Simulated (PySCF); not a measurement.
# Spin–spin coupling calculation, with input and output: CH$_{8}$Ge$_{2}$

CH$_{8}$Ge$_{2}$, computed with OLYP/6-311G** indirect spin-spin coupling, non-relativistic, gas phase (PySCF 2.14.0).

Some settings of this run were made unusual or wrong on purpose. The geometry was changed on purpose from one at this level: GFN2-xTB, altered.

Figures and captions count atoms from 1; the log counts them from 0 in places.

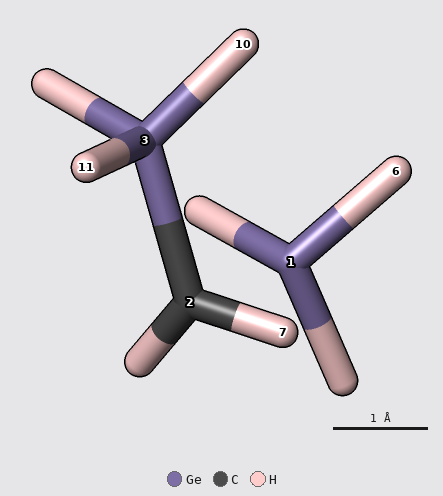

The structure (stick view, seen at a tilt; atoms are numbered from 1 in the order of the input). Sticks mark near contacts. Bond lengths as drawn: C–Ge 1.82 Å, C–H 1.05 Å and Ge–H 1.49 to 1.50 Å.

**Input file**
```
{"job": {"kind": "j", "xc": "OLYP", "basis": "6-311G**", "scf": {"max_cycle": 98}}, "charge": 0, "multiplicity": 1}
Ge     1.520610     0.644451     0.006528
C     -0.195556    -1.235148    -0.195905
Ge    -1.641857    -0.158601     0.077544
H      2.912706     0.116627    -0.173497
H      1.300769     1.699724    -1.027623
H      1.456676     1.304279     1.345372
H      0.411378    -1.563606     0.601563
H      0.300995    -1.278512    -1.124691
H     -1.996194     0.862226    -0.953933
H     -1.841523     0.466748     1.419672
H     -2.618617    -1.289272    -0.047709
```

The first line tells a small driver script what to run in PySCF; the rest is the geometry in Å.

Launched with:
```bash
OMP_NUM_THREADS=1 python <driver script> task.json out
```

**Output**
```
final grid: 80264 points
cycle   1  E = -4197.7296615207  dE = -3.770e+00  |g| = 2.439e+00  |ddm| = 2.490e+00
cycle   2  E = -4197.1509164356  dE =  5.787e-01  |g| = 2.137e+00  |ddm| = 1.926e+00
cycle   3  E = -4197.4000336544  dE = -2.491e-01  |g| = 1.403e+00  |ddm| = 2.273e+00
cycle   4  E = -4197.8480452364  dE = -4.480e-01  |g| = 4.687e-01  |ddm| = 1.377e+00
cycle   5  E = -4197.8875794513  dE = -3.953e-02  |g| = 2.176e-01  |ddm| = 6.000e-01
cycle   6  E = -4197.9028350845  dE = -1.526e-02  |g| = 2.773e-02  |ddm| = 2.559e-01
cycle   7  E = -4197.9032009082  dE = -3.658e-04  |g| = 7.984e-03  |ddm| = 5.163e-02
cycle   8  E = -4197.9032202265  dE = -1.932e-05  |g| = 3.894e-03  |ddm| = 9.741e-03
cycle   9  E = -4197.9032239163  dE = -3.690e-06  |g| = 8.355e-04  |ddm| = 2.753e-03
cycle  10  E = -4197.9032240943  dE = -1.780e-07  |g| = 1.744e-04  |ddm| = 8.258e-04
cycle  11  E = -4197.9032241028  dE = -8.427e-09  |g| = 4.208e-05  |ddm| = 1.883e-04
cycle  12  E = -4197.9032241033  dE = -5.475e-10  |g| = 7.987e-06  |ddm| = 4.805e-05
converged SCF energy = -4197.9032241033

Indirect spin-spin couplings (Hz)
  i      j    bonds     total        FC       PSO       DSO        SD
  1 C    3 H    2     -0.136    -0.009     0.141    -0.268         -
  1 C    4 H    2      0.928     1.083     0.163    -0.318         -
  1 C    5 H    2      0.924     1.080     0.163    -0.319         -
  1 C    6 H    1    141.466   139.334     0.771     1.361         -
  1 C    7 H    1    141.831   139.712     0.759     1.360         -
  1 C    8 H    2     -0.965    -0.216     0.243    -0.992         -
  1 C    9 H    2     -0.958    -0.210     0.243    -0.991         -
  1 C   10 H    2     11.886    11.974    -0.018    -0.070         -
  3 H    4 H    2      5.161     8.232     1.372    -4.443         -
  3 H    5 H    2      5.203     8.279     1.373    -4.449         -
  3 H    6 H    3      0.824     1.016    -0.139    -0.054         -
  3 H    7 H    3      0.837     1.023    -0.142    -0.043         -
  3 H    8 H    4      0.480     2.078     0.746    -2.343         -
  3 H    9 H    4      0.481     2.080     0.746    -2.345         -
  3 H   10 H    4      8.394     9.840     0.813    -2.259         -
  4 H    5 H    2      4.355     7.378     1.354    -4.377         -
  4 H    6 H    3     -4.563    -2.312     1.141    -3.393         -
  4 H    7 H    3     -0.147     0.121    -0.090    -0.178         -
  4 H    8 H    4      1.188     0.036    -0.529     1.681         -
  4 H    9 H    4     -0.567     0.055     0.319    -0.942         -
  4 H   10 H    4     -2.097    -0.503     0.798    -2.391         -
  5 H    6 H    3     -0.136     0.130    -0.093    -0.173         -
  5 H    7 H    3     -4.560    -2.308     1.142    -3.393         -
  5 H    8 H    4     -0.566     0.059     0.320    -0.946         -
  5 H    9 H    4      1.187     0.037    -0.528     1.678         -
  5 H   10 H    4     -2.090    -0.496     0.797    -2.391         -
  6 H    7 H    2     -4.305    -5.921     3.034    -1.419         -
  6 H    8 H    3     10.014    12.363     1.755    -4.105         -
  6 H    9 H    3      0.817     1.208     0.364    -0.755         -
  6 H   10 H    3      0.209     0.648     0.964    -1.403         -
  7 H    8 H    3      0.783     1.179     0.371    -0.767         -
  7 H    9 H    3     10.023    12.367     1.755    -4.099         -
  7 H   10 H    3      0.207     0.644     0.966    -1.403         -
  8 H    9 H    2      4.300     7.308     1.322    -4.330         -
  8 H   10 H    2     -4.164    -1.098     1.304    -4.370         -
  9 H   10 H    2     -4.146    -1.076     1.305    -4.375         -
```

**What the run reported**

- outcome: converged
- total energy: −4197.903224 hartree
- HOMO: −5.76 eV
- LUMO: −2.04 eV
- dipole moment: 1.15 D
- hardware: 1 CPU thread, shared host
- wall time: 26 s
- peak memory: 0.5 GiB

Some settings of this run were drawn to be unusual or wrong. It converged; results that depend on the unusual settings are not reference values. Spin–orbit coupling is left out, which matters for the heavy atoms.

Hardware: one thread of Arm Neoverse N1. The machine was shared with other jobs.
